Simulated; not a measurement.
# Pb wire along [110], 3 atoms a period: bands by functional and under strain, part 2 of 3

What gap, if any, does the Pb wire along [110], 3 atoms a period have, and how does it change with the functional and under strain?

DFT PBE, plane waves, PAW; relaxation of a wire's period (the session's first sound run).

So far. Step 2 (The relaxed wire): The cell's length comes to 3.176 Å with spin left out.

## 3. The perfect wire

This step: DFT PBE, plane waves, PAW; channels and complex bands of a perfect wire.

At the relaxed period the Bloch states of the perfect wire are found at each energy: those that move forward count the open channels, and those that decay describe how a disturbance dies away inside the wire itself. An energy step of 0.035 eV is under the 0.039 eV that the program asks for its thermal average at 300 K.

The input, input.yaml:

```yaml
crystal:
  lattice:
    - [9.315, 0.0, 0.0]
    - [0.0, 10.357, 0.0]
    - [0.0, 0.0, 3.1757281837]
  atoms:
    - { symbol: Pb, position: [0.366514537, 0.343539998, 0.0] }
    - { symbol: Pb, position: [0.631973609, 0.499987791, 0.5] }
    - { symbol: Pb, position: [0.366514537, 0.656435585, 0.0] }
kpoints:
  mp_grid: { grid: [1, 1, 26] }
  band_path: { path: ["Γ", Z], npoints: 50 }
scf:
  occupations: { method: fermi_dirac, width: 0.05 }
hamiltonian:
  xc: pbe
output:
  transmission:
    e_range: [-2, 2]
    de: 0.035
    kmesh: [1, 1]
    reduced_basis: true
    leads: [[0, 0]]
  dos: { e_range: [-5, 4] }
  write_potential: true
  write_density: true
  volumetric_format: npy
  elf: true
```

Started as:

```
dft run input.yaml --threads 8 --pin off --max-ram 16384MiB --backend cpu --events-out ev --progress --plain --runs-dir out
```

Numbers of over 12 decimals in the logs are rounded to 6 here.

What it wrote:

```text
[...]
Crystal: 3 atoms, lattice volume = 306.380 Å³
Basis set: ecut = 420 eV, 6003 PW (Γ)
Bands: 26, of which v1, the nominal top of the filled ones, is band 21 counted from 1 (20 counted from 0)
Symmetry: 4 space group operations
[...]
k-points: 14 of 26
[...]
SCF iter   1: F=—  HF=-35718.077583 eV  |F-HF|=—  |Δ(HF+E_count)|=         —  Δρ=2.08e-3  dr2=3.65e-2  ethr=1.77e-3  ⟨swp⟩=8.2  Hψ=1860  notcnv=0
[...]
SCF iter   7: F=-35718.073325 eV  HF=-35718.073325 eV  |F-HF|=1.22e-8  |Δ(HF+E_count)|=   7.61e-8  Δρ=2.49e-6  dr2=1.97e-8  ethr=2.38e-10  ⟨swp⟩=4.9  Hψ=1423  notcnv=0
SCF 1 converged in 7 iterations: F = -35718.073325 eV  dr2 = 1.97e-8
[...]
NSCF: frozen V_eff on 51 k-points
transmission: 4 of 24 steps passed
transmission: 8 of 24 steps passed
[...]
transmission: 24 of 24 steps passed
WARN: The output density's exchange-correlation potential varies sharply where the density is thin. Do not read a vacuum level from v_tot or v_xc, or from such a field of the output density. On a cell that repeats whose density bears no net charge and no dipole along the vacuum's axis use v_es (v_loc + v_h of the components); under efield.dipole_correction with no amplitude use v_es + v_field, which holds any externa [...]
SCF converged after 7 iterations
Free energy (F): -35718.073325 eV
[...]
Internal energy: -35718.052600 eV  (E = F + TS)
E sigma→0 (E₀):  -35718.062963 eV
Entropy (-TS):   -0.020726 eV (-6.909 meV/atom)
Fermi energy:    0.371420 eV
[...]
--- Band table (eV; the first three rows and the last of 14) ---
  k-point 0: bands = [... 17 lower, -7.7876, -1.6928, -1.0540, -0.8672, 2.0387, 2.3254, 2.6185, 3.5217, ... 1 higher]
  k-point 1: bands = [... 17 lower, -7.7682, -1.6675, -1.0279, -0.8428, 2.0630, 2.3459, 2.6297, 3.5425, ... 1 higher]
  k-point 2: bands = [... 17 lower, -7.7100, -1.5917, -0.9500, -0.7701, 2.1356, 2.4066, 2.6563, 3.6044, ... 1 higher]
  k-point 13: bands = [... 17 lower, -5.5192, -2.0407, -1.8294, -1.3545, 1.2079, 2.7372, 2.7627, 2.8219, ... 1 higher]
--- Transmission ---
  basis      : 849 plane waves across, 4 finite elements along
  points     : 1, standing for a mesh of 1 x 1
  filling    : by the input's occupations and mesh, since the crystals that have channels conduct as metals do. If one of these is a semiconductor, that mesh has misplaced its level
  energies   : 115 from -2.000000 to 1.990000 eV about the Fermi level, 0.035000 eV apart; the leads are filled to 0.000000 eV, and channels, transmission and decay are at -0.005000 eV
  crystal 0  : Pb3, at the sites [0, 0], period 3.1757 Å: whole cells are its period
    offset         : up to 0.0000 Å between an atom of the period and one for which it stands
    filled         : 14.3 meV under the level at which it is neutral
    channels       : 4.000000e0 a spin
    conductance    : 3.0951e14 S/m² at 300 K; may be off by some 0.0 % by where its bands' edges are placed, 2.1 % from the distance to neutral
```

The job ended after 45 s (8 threads of Intel Xeon Platinum 8488C (Sapphire Rapids), shared host; peak memory 1.6 GiB; 4.7 min of CPU time).

Reading the cycles: dr2 is the Hartree energy of the density residual (eV), the measure of convergence; HF is the Harris–Foulkes estimate of the energy, which meets the free energy F at convergence.

This step gave:

```yaml
energy_at_zero_smearing: -35718.0630 eV
channels_at_the_energy_nearest_the_fermi_level_one_spin: 4
conductance_of_the_lead_as_this_run_defines_it: 3.854 G₀
band_gap: 0 eV
```

The open channels of the lead, one spin by energy, zero at the Fermi level:

| energy (eV) | open channels of the lead, one spin |
| --- | --- |
| -2.000 | 3 |
| -1.790 | 3 |
| -1.615 | 4 |
| -1.405 | 5 |
| -1.195 | 6 |
| -0.985 | 6 |
| -0.810 | 6 |
| -0.600 | 6 |
| -0.390 | 4 |
| -0.215 | 4 |
| -0.005 | 4 |
| 0.205 | 2 |
| 0.415 | 2 |
| 0.590 | 2 |
| 0.800 | 2 |
| 1.010 | 3 |
| 1.185 | 3 |
| 1.395 | 5 |
| 1.605 | 5 |
| 1.815 | 6 |

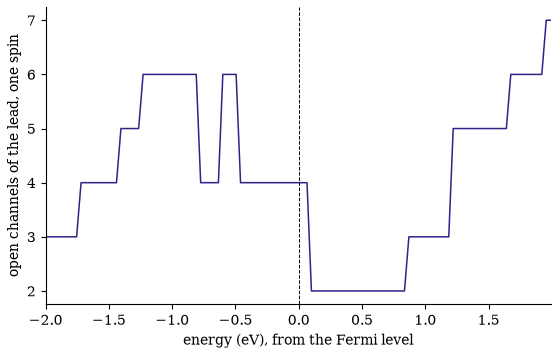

Open channels of the lead, one spin, plotted against energy.

The slowest values at each energy, most degenerate partners merged, listed up to 1.5 1/Å. The Im kz of the slowest decaying states by energy, zero at the Fermi level:

| energy (eV) | decay 1 (Å⁻¹) | decay 2 (Å⁻¹) | decay 3 (Å⁻¹) | decay 4 (Å⁻¹) |
| --- | --- | --- | --- | --- |
| -2.000 | 0.101 | 0.353 | 0.416 | 0.861 |
| -1.510 | 0.137 | 0.252 | 0.810 | 0.886 |
| -0.985 | 0.748 | 0.827 | 0.893 | 1.04 |
| -0.495 | 0.682 | 0.764 | 0.836 | 0.982 |
| -0.005 | 0.0625 | 0.606 | 0.692 | 0.770 |
| 0.485 | 0.0560 | 0.0827 | 0.515 | 0.607 |
| 1.010 | 0.0615 | 0.107 | 0.389 | 0.494 |
| 1.500 | 0.189 | 0.198 | 0.349 | 0.480 |

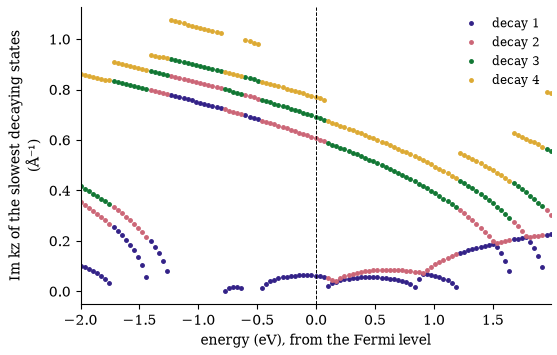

Im kz of the slowest decaying states against energy.

The electronic bands at the labelled points (eV, zero at the Fermi level):

| point | band 18 | band 19 | band 20 | band 21 | band 22 | band 23 | band 24 | band 25 |
| --- | --- | --- | --- | --- | --- | --- | --- | --- |
| Γ | -8.16 | -2.06 | -1.43 | -1.24 | 1.67 | 1.95 | 2.25 | 3.15 |
| Z | -5.89 | -2.41 | -2.20 | -1.73 | 0.84 | 2.37 | 2.39 | 2.45 |

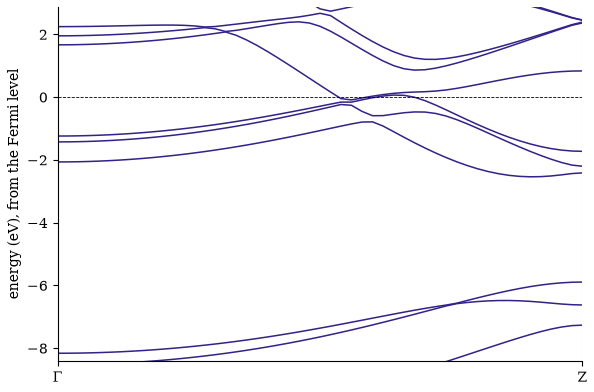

Electronic bands along the path.

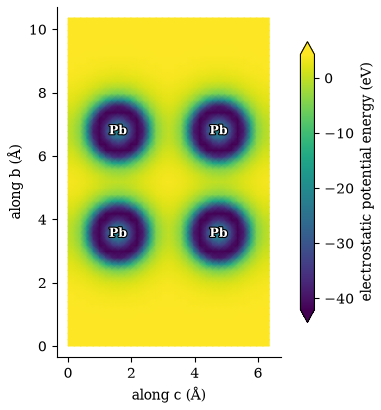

Electrostatic potential energy in the cb plane at fractional x = 0.367, with atoms of Pb within 0.2 Å of it. With pseudopotentials it is smooth inside the atoms' cores, unlike the true potential. The map starts off the cell's origin, so that atoms lie inside it.

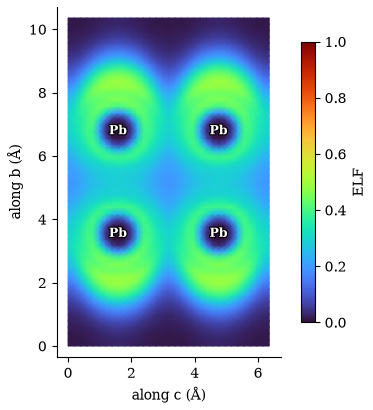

ELF in the cb plane at fractional x = 0.367, with atoms of Pb within 0.2 Å of it. It is the smooth field of the valence electrons, not physical close to the nuclei. The map starts off the cell's origin, so that atoms lie inside it.

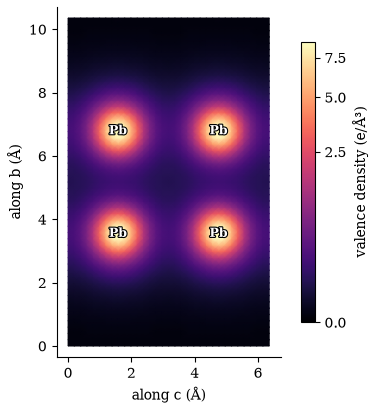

Valence density in the cb plane at fractional x = 0.367, with atoms of Pb within 0.2 Å of it. It is the smooth field of the valence electrons, not physical close to the nuclei. The map starts off the cell's origin, so that atoms lie inside it. The colour scale is stretched toward low values.

By hand: the program gives 3.0951 × 10^14 S/m² over the cell's cross-section of 96.48 Å² = 9.648 × 10^-19 m², so one cell conducts 2.986 × 10^-4 S. Divided by G0 = 2e²/h = 7.748 × 10^-5 S this is 3.85 G0, a resistance of 3.35 kΩ.

At the computed energy nearest the Fermi level there are 4 channels a spin, and the thermal average gives 3.85 G₀.

## 4. Levels at the same atoms, level LDA, cutoff 420 eV

This step: DFT LDA, plane waves, PAW; bands of a perfect wire at the PBE geometry.

The atoms stay at the PBE geometry and the functional changes. At fixed atoms LDA and the gradient-corrected functionals usually give like bands; this run checks that. Against the first PBE run of this kind, the mesh along the wire has 19 points against 26.

input.yaml, the sections that differ from step 3:

```yaml
kpoints:
  mp_grid: { grid: [1, 1, 19] }
  band_path: { path: ["Γ", Z], npoints: 50 }
hamiltonian:
  xc: lda
# crystal, scf: as in step 3
# output: removed
```

What it wrote:

```text
[...]
Crystal: 3 atoms, lattice volume = 306.380 Å³
Basis set: ecut = 420 eV, 6003 PW (Γ)
Bands: 26, of which v1, the nominal top of the filled ones, is band 21 counted from 1 (20 counted from 0)
Symmetry: 4 space group operations
[...]
k-points: 10 of 19
[...]
SCF iter   1: F=—  HF=-34805.254387 eV  |F-HF|=—  |Δ(HF+E_count)|=         —  Δρ=3.20e-3  dr2=4.12e-2  ethr=1.77e-3  ⟨swp⟩=8.0  Hψ=1314  notcnv=0
[...]
SCF iter   7: F=-34805.247364 eV  HF=-34805.247364 eV  |F-HF|=3.22e-8  |Δ(HF+E_count)|=   1.77e-7  Δρ=2.91e-6  dr2=4.44e-8  ethr=2.38e-10  ⟨swp⟩=7.6  Hψ=894  notcnv=0
SCF 1 converged in 7 iterations: F = -34805.247364 eV  dr2 = 4.44e-8
[...]
SCF converged after 7 iterations
Free energy (F): -34805.247364 eV
[...]
Internal energy: -34805.225850 eV  (E = F + TS)
E sigma→0 (E₀):  -34805.236607 eV
Entropy (-TS):   -0.021514 eV (-7.171 meV/atom)
Fermi energy:    0.099891 eV
[...]
--- Band table (eV; the first three rows and the last of 10) ---
  k-point 0: bands = [... 17 lower, -8.1815, -2.0019, -1.3618, -1.1715, 1.7090, 2.0129, 2.2871, 3.3532, ... 1 higher]
  k-point 1: bands = [... 17 lower, -8.1456, -1.9545, -1.3130, -1.1260, 1.7545, 2.0508, 2.3053, 3.3915, ... 1 higher]
  k-point 2: bands = [... 17 lower, -8.0379, -1.8136, -1.1680, -0.9910, 1.8896, 2.1615, 2.3278, 3.5018, ... 1 higher]
  k-point 9: bands = [... 17 lower, -5.9756, -2.4496, -1.9792, -1.6119, 0.8471, 2.1587, 2.1797, 2.7309, ... 1 higher]
```

The job ended after 2.5 s (8 threads; peak memory 0.82 GiB).

Numbers from this step:

```yaml
energy_at_zero_smearing: -34805.2366 eV
```

Electronic bands along the path, in eV, zero at the Fermi level:

| point | band 18 | band 19 | band 20 | band 21 | band 22 | band 23 | band 24 | band 25 |
| --- | --- | --- | --- | --- | --- | --- | --- | --- |
| Γ | -8.28 | -2.10 | -1.46 | -1.27 | 1.61 | 1.91 | 2.19 | 3.25 |
| Z | -6.03 | -2.46 | -2.26 | -1.78 | 0.78 | 2.32 | 2.33 | 2.39 |

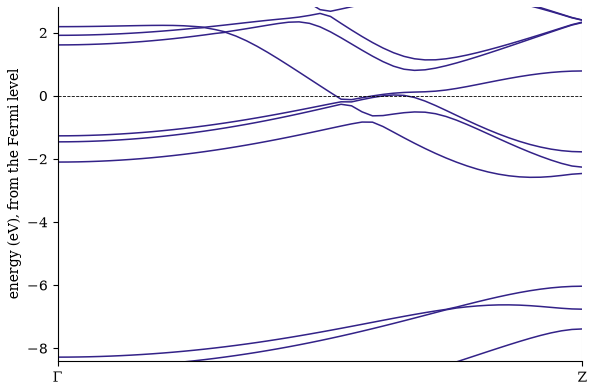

Electronic bands along the path.

Bands cross the Fermi level, as under PBE at the relaxed period.

## 5. Another level of theory, level PBEsol, cutoff 420 eV

This step: DFT PBEsol, plane waves, PAW; bands of a perfect wire at the PBE geometry.

The atoms stay at the PBE geometry and the functional changes. At fixed atoms LDA and the gradient-corrected functionals usually give like bands; this run checks that. Against the first PBE run of this kind, the mesh along the wire has 19 points against 26.

input.yaml: that of step 4 with these lines changed.

```diff
@@ -15,2 +15,2 @@
 hamiltonian:
-  xc: lda
+  xc: pbesol
```

What it wrote:

```text
[...]
Crystal: 3 atoms, lattice volume = 306.380 Å³
Basis set: ecut = 420 eV, 6003 PW (Γ)
Bands: 26, of which v1, the nominal top of the filled ones, is band 21 counted from 1 (20 counted from 0)
Symmetry: 4 space group operations
[...]
k-points: 10 of 19
[...]
--- Band table (eV; the first three rows and the last of 10) ---
  k-point 0: bands = [... 17 lower, -7.9167, -1.8023, -1.1633, -0.9674, 1.9472, 2.2602, 2.5451, 3.5640, ... 1 higher]
  k-point 1: bands = [... 17 lower, -7.8804, -1.7547, -1.1144, -0.9217, 1.9929, 2.2984, 2.5640, 3.6025, ... 1 higher]
  k-point 2: bands = [... 17 lower, -7.7717, -1.6135, -0.9690, -0.7863, 2.1284, 2.4101, 2.5879, 3.7142, ... 1 higher]
  k-point 9: bands = [... 17 lower, -5.6857, -2.2552, -1.7739, -1.4111, 1.0680, 2.3764, 2.4054, 2.9577, ... 1 higher]
[key lines of the parts left out:]
SCF converged after 7 iterations
Free energy (F): -35263.257251 eV
Fermi energy:    0.308068 eV
```

Wall time 2.6 s (8 threads); peak memory 0.83 GiB.

The electronic bands at the labelled points (eV, zero at the Fermi level):

| point | band 18 | band 19 | band 20 | band 21 | band 22 | band 23 | band 24 | band 25 |
| --- | --- | --- | --- | --- | --- | --- | --- | --- |
| Γ | -8.22 | -2.11 | -1.47 | -1.28 | 1.64 | 1.95 | 2.24 | 3.26 |
| Z | -5.95 | -2.47 | -2.27 | -1.79 | 0.80 | 2.33 | 2.35 | 2.41 |

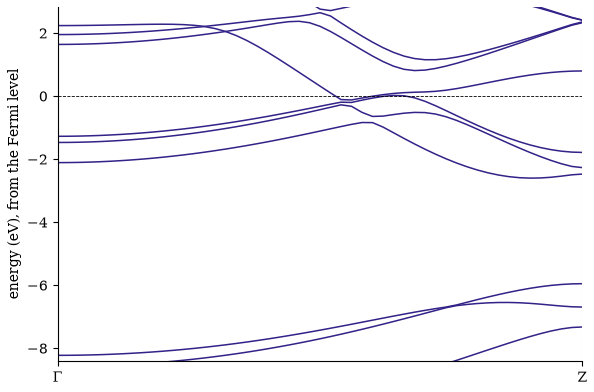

Electronic bands along the path.

Bands cross the Fermi level, as under PBE at the relaxed period.

## 6. Levels at the same atoms, level r2SCAN, cutoff 500 eV

This step: DFT r2SCAN, plane waves, PAW; bands of a perfect wire at the PBE geometry.

The atoms stay at the PBE geometry and the functional changes. r2SCAN also reads the kinetic-energy density; it often gives larger moments and wider gaps than PBE, at a higher cost. Against the first PBE run of this kind, the cutoff is 500 eV against 420 and the mesh along the wire has 19 points against 26.

input.yaml: that of step 5 with these lines changed.

```diff
@@ -15,2 +15,2 @@
 hamiltonian:
-  xc: pbesol
+  xc: r2scan
```

What it wrote:

```text
[...]
Crystal: 3 atoms, lattice volume = 306.380 Å³
Basis set: ecut = 500 eV, 7759 PW (Γ), exchange–correlation on 288×320×96 points (64 copies of the dense FFT grid, shifted against one another)
Bands: 26, of which v1, the nominal top of the filled ones, is band 21 counted from 1 (20 counted from 0)
Symmetry: 4 space group operations
[...]
k-points: 10 of 19
[...]
--- Band table (eV; the first three rows and the last of 10) ---
  k-point 0: bands = [... 17 lower, -8.2522, -1.9517, -1.2916, -1.0719, 2.0579, 2.4214, 2.7430, 3.7408, ... 1 higher]
  k-point 1: bands = [... 17 lower, -8.2135, -1.9016, -1.2399, -1.0238, 2.1058, 2.4618, 2.7645, 3.7805, ... 1 higher]
  k-point 2: bands = [... 17 lower, -8.0978, -1.7530, -1.0861, -0.8814, 2.2477, 2.5804, 2.7962, 3.8967, ... 1 higher]
  k-point 9: bands = [... 17 lower, -5.8541, -2.4020, -1.8872, -1.5372, 1.0666, 2.4656, 2.5171, 3.0767, ... 1 higher]
[key lines of the parts left out:]
SCF converged after 8 iterations
Free energy (F): -35761.315953 eV
Fermi energy:    0.284148 eV
```

It took 5.3 s on 8 threads; peak memory 1.3 GiB; 38 s of CPU time.

Electronic bands along the path, in eV, zero at the Fermi level:

| point | band 18 | band 19 | band 20 | band 21 | band 22 | band 23 | band 24 | band 25 |
| --- | --- | --- | --- | --- | --- | --- | --- | --- |
| Γ | -8.54 | -2.24 | -1.58 | -1.36 | 1.77 | 2.14 | 2.46 | 3.46 |
| Z | -6.09 | -2.59 | -2.37 | -1.90 | 0.82 | 2.46 | 2.50 | 2.54 |

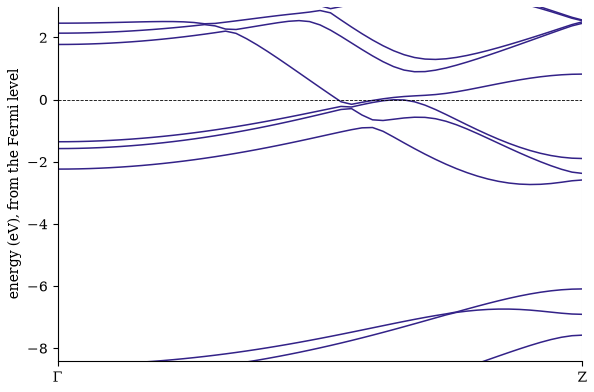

Electronic bands along the path.

Bands cross the Fermi level, as under PBE at the relaxed period.

## 7. Two-component spinors

This step: DFT PBE, plane waves, fully relativistic PAW; bands of a perfect wire with spin-orbit coupling.

Spin-orbit coupling mixes the spins and splits bands that cross or touch without it, so it can open or close channels. Fully relativistic datasets take the place of the scalar ones. Against the first PBE run of this kind, the mesh along the wire has 16 points against 26.

input.yaml, the sections that differ from step 6:

```yaml
kpoints:
  mp_grid: { grid: [1, 1, 16] }
  band_path: { path: ["Γ", Z], npoints: 50 }
hamiltonian:
  xc: pbe
  pseudopotentials: { kind: paw_fr }
magnetization:
  noncollinear: true
  spin_orbit: true
# crystal, scf: as in step 6
```

What it wrote:

```text
[...]
non-collinear run that drives no moment, with spin-orbit: no starting moment large enough to seed its density (crystal.atoms[].spin), no starting occupations that ask for one, no magnetisation constraint and no magnetic field, so the semilocal B_xc is pinned to zero
Crystal: 3 atoms, lattice volume = 306.380 Å³
Basis set: ecut = 420 eV, 6003 PW (Γ)
Bands: 52, of which v1, the nominal top of the filled ones, is band 42 counted from 1 (41 counted from 0)
Symmetry: 4 space group operations + 4 with time reversal
[...]
k-points: 9 of 16
Projection manifold: j_resolved (fully-relativistic pseudo-atomic orbitals)
[...]
SCF iter   1: F=—  HF=-35834.639984 eV  |F-HF|=—  |Δ(HF+E_count)|=         —  Δρ=5.95e-3  dr2=5.41e-1  dr2_m=0.00e0 (ungated)  ethr=1.27e-3  |M|=0.00e0 ∫|m|=0.00e0 μB  |m|>n=0.0e0 m-floor=0.0e0 τ_xc=0.0e0  β_m=0.30  ⟨swp⟩=1.1  Hψ=3381  notcnv=0
[...]
spin=Noncollinear: Resta preconditioning applied to the charge; magnetization (m_x, m_y, m_z) channels mix plain (no charge-response kernel on spin).
SCF iter   2: F=—  HF=-35834.528083 eV  |F-HF|=—  |Δ(HF+E_count)|=   1.12e-1  Δρ=4.27e-3  dr2=1.59e-1  dr2_m=0.00e0 (ungated)  ethr=1.27e-3  |M|=0.00e0 ∫|m|=0.00e0 μB  |m|>n=0.0e0 m-floor=0.0e0 τ_xc=0.0e0  β_m=0.47  ⟨swp⟩=3.1  Hψ=658  notcnv=0
[...]
SCF iter   8: F=-35834.487055 eV  HF=-35834.487055 eV  |F-HF|=2.39e-8  |Δ(HF+E_count)|=   4.25e-7  Δρ=3.67e-6  dr2=5.40e-8  dr2_m=0.00e0 (ungated)  ethr=2.38e-10  |M|=0.00e0 ∫|m|=0.00e0 μB  |m|>n=0.0e0 m-floor=0.0e0 τ_xc=0.0e0  ⟨swp⟩=9.0  Hψ=1859  notcnv=0
SCF 1 converged in 8 iterations: F = -35834.487055 eV  dr2 = 5.40e-8
[...]
SCF converged after 8 iterations
Magnetization: |M| = 0.0000 μB,  M = (+0.0000, +0.0000, +0.0000) μB
Absolute magnetization: 0.0000 μB (∫|m|)
  site 0: m = (+0.0000, +0.0000, +0.0000) μB, |m| = 0.0000 μB  (R = 1.31 Å)
  site 1: m = (+0.0000, +0.0000, +0.0000) μB, |m| = 0.0000 μB  (R = 1.31 Å)
  site 2: m = (+0.0000, +0.0000, +0.0000) μB, |m| = 0.0000 μB  (R = 1.31 Å)
Free energy (F): -35834.487055 eV
[...]
Internal energy: -35834.483016 eV  (E = F + TS)
E sigma→0 (E₀):  -35834.485036 eV
Entropy (-TS):   -0.004039 eV (-1.346 meV/atom)
Fermi energy:    0.459277 eV
[...]
--- Band table (eV; the first three rows and the last of 9) ---
  k-point 0: bands = [... 38 lower, -1.3957, -1.3957, -0.6576, -0.6576, 1.9392, 1.9392, 2.2127, 2.2127, ... 6 higher]
  k-point 1: bands = [... 38 lower, -1.3355, -1.3312, -0.5961, -0.5893, 1.9770, 2.0024, 2.2475, 2.2689, ... 6 higher]
  k-point 2: bands = [... 38 lower, -1.1547, -1.1483, -0.4091, -0.3942, 2.0588, 2.1692, 2.3248, 2.4203, ... 6 higher]
  k-point 8: bands = [... 38 lower, -1.9844, -1.9844, -1.5898, -1.5898, 1.2062, 1.2062, 2.3004, 2.3004, ... 6 higher]
```

Wall time 14 s (8 threads); peak memory 2.4 GiB; 1.7 min of CPU time.

This step gave:

```
energy at zero smearing : -35834.4850 eV
band gap                : 0.1424 eV
```

Electronic bands along the path, in eV, zero at the Fermi level:

| point | band 39 | band 40 | band 41 | band 42 | band 43 | band 44 | band 45 | band 46 |
| --- | --- | --- | --- | --- | --- | --- | --- | --- |
| Γ | -1.85 | -1.85 | -1.12 | -1.12 | 1.48 | 1.48 | 1.75 | 1.75 |
| Z | -2.44 | -2.44 | -2.05 | -2.05 | 0.75 | 0.75 | 1.84 | 1.84 |

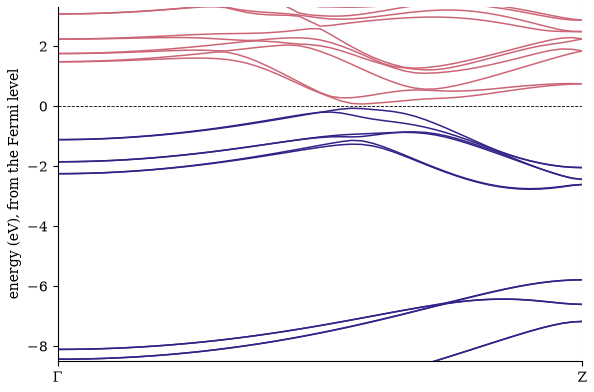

Electronic bands along the path; lines of filled and empty bands in two colours.

The gap is 0.142 eV, where PBE at the relaxed period gave a metal, with no moment.

[end of part 2 of 3]

[Logs are printed without paths, hosts, clocks, repeated set-up lines and the standing remarks that a program may print on its own settings, such as how far it seeks lower states.]

[Hosts, paths, dates, database ids (printed as entryN), source tags and the programs' standing remarks are cut or masked in the printed files.]
